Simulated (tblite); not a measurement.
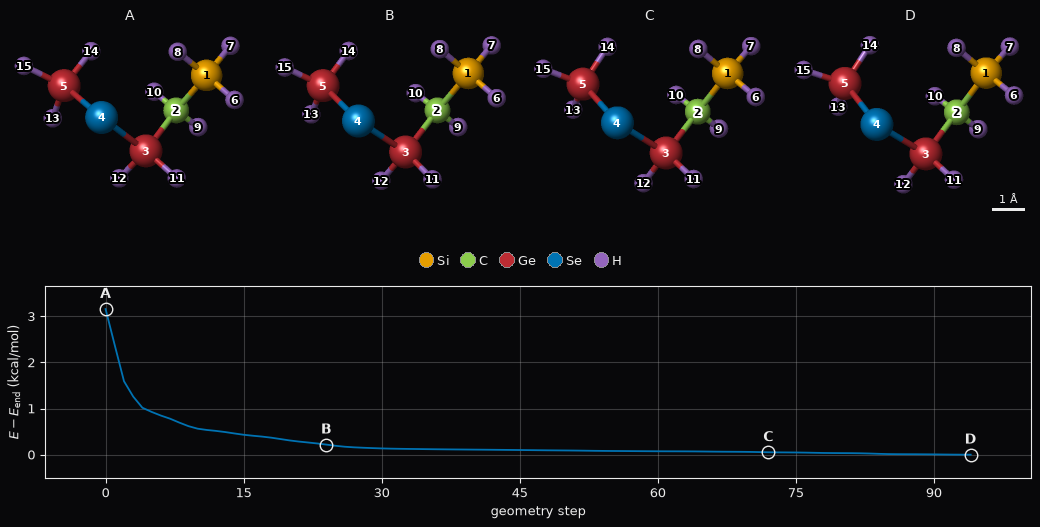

Frames of a relaxation of CH$_{10}$Ge$_{2}$SeSi, marked on the history of the run. Style: ball-and-stick. Shown face on.

Computed with GFN2-xTB geometry optimisation, gas phase (tblite). 

What happens along the run?

H13 moves most after the best rigid fit: 0.45 Å. Largest moves by element: H 0.45 Å, Se 0.28 Å, Ge 0.10 Å, Si 0.09 Å, C 0.07 Å. Near-neighbour distances that change, for instance: Ge5–H15 1.548 → 1.499 Å, Ge5–H13 1.547 → 1.506 Å, Ge3–H12 1.557 → 1.524 Å, Se4–Ge5 2.344 → 2.317 Å. Among the angles between lasting bonds that change: Si1–C2–Ge3 109.1° → 113.7°, Se4–Ge3–H11 109.5° → 105.2°, Ge3–Se4–Ge5 91.9° → 95.7°. Over 94 geometry steps the energy falls by 3.16 kcal/mol. The run took 0.74 s on 1 thread of Arm Neoverse V1, with other jobs on the host. From step 0 to 24: Se and H atoms move most (0.16 Å), energy −2.94 kcal/mol. From step 24 to 72: H14 moves most (0.20 Å), energy −0.17 kcal/mol. From step 72 to 94: H13 moves most (0.20 Å), energy −0.05 kcal/mol.

```
step  E − E(0), kcal/mol
   0                0.00
   1               -0.79
   2               -1.57
   3               -1.90
   4               -2.14
   5               -2.23
   6               -2.31
   7               -2.38
   8               -2.46
   9               -2.54
  10               -2.59
  14               -2.70
  19               -2.82
  23               -2.91
  28               -3.01
  32               -3.03
  37               -3.04
  41               -3.05
  45               -3.06
  50               -3.07
  54               -3.08
  59               -3.08
  63               -3.09
  67               -3.09
  72               -3.11
  76               -3.11
  81               -3.12
  85               -3.14
  90               -3.15
  94               -3.16
```
